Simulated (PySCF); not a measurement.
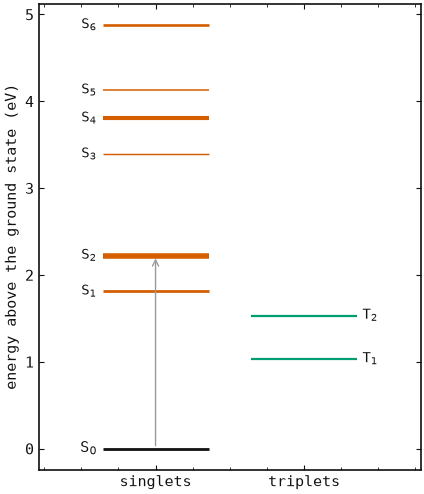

State diagram of C₇H₅NO₂, SMILES C=NC1=CC=CC(=O)C1=O. Vertical TDDFT excitations, PBE0/def2-SVPD, PySCF, at a GFN2-xTB geometry (no frequency check), gas phase. Triplets in the Tamm-Dancoff approximation; only the lowest 6 singlets and 2 triplets were computed. Thicker singlet lines are brighter; the arrow marks the brightest.

Q: How many of the triplet levels drawn lie below S1?

A: 2 of 2 (T1 1.03 eV, T2 1.53 eV; S1 1.81 eV).

Q: What character does the calculation give T1?

A: Mainly HOMO → LUMO (95 %).

Q: What is the vertical gap between S1 and T1?

A: 0.78 eV: S1 at 1.81 eV, T1 at 1.03 eV.

Note: the tight-binding geometry is rougher than a DFT one and adds to the error; one conformer of a flexible molecule; core orbitals are frozen in the response.

Time and hardware: the TDDFT PBE0/def2-SVPD run behind this (15 atoms in its input) took 77 s of wall time on one thread of Arm Neoverse N1, with a peak memory of 1 GiB. The host was shared, so the time is rough.
